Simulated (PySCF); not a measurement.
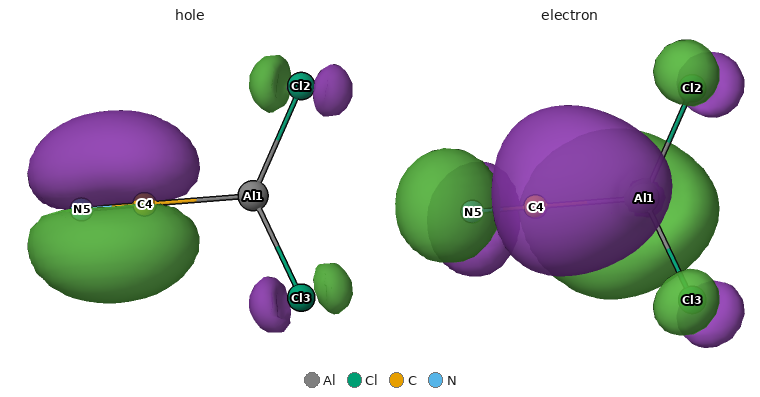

Figure 1: AlCl2(CN) (CAlCl2N). Leading natural transition orbital pair of S₁ (TDA singlet states); the surfaces enclose about 85 % of each orbital's density.

PySCF calculation, ωB97X/def2-SVPD, gas phase; geometry: GFN2-xTB. No frequency check shows the geometry to be a minimum. GFN2-xTB bond lengths at metals and heavier atoms can be off by up to 0.1 Å and shapes distorted, which carries into these values.

Question: Where does the state lie, and where do hole and electron sit?

Answer: 6.54 eV (189 nm), f = 0.000 (dark); the leading pair carries 97 %; hole on N5 (50 %) and C4 (40 %), electron on Al1 (37 %), N5 (27 %) and C4 (27 %); their centroids lie 0.9 Å apart. In canonical orbitals it is mainly HOMO → LUMO (63 %). The HOMO–LUMO gap is 12.29 eV.

Time and hardware: the PySCF run behind this (5 atoms in its input) took 3.7 min of wall time on one thread of Arm Neoverse V2. The host was shared with other jobs, which can slow a run.
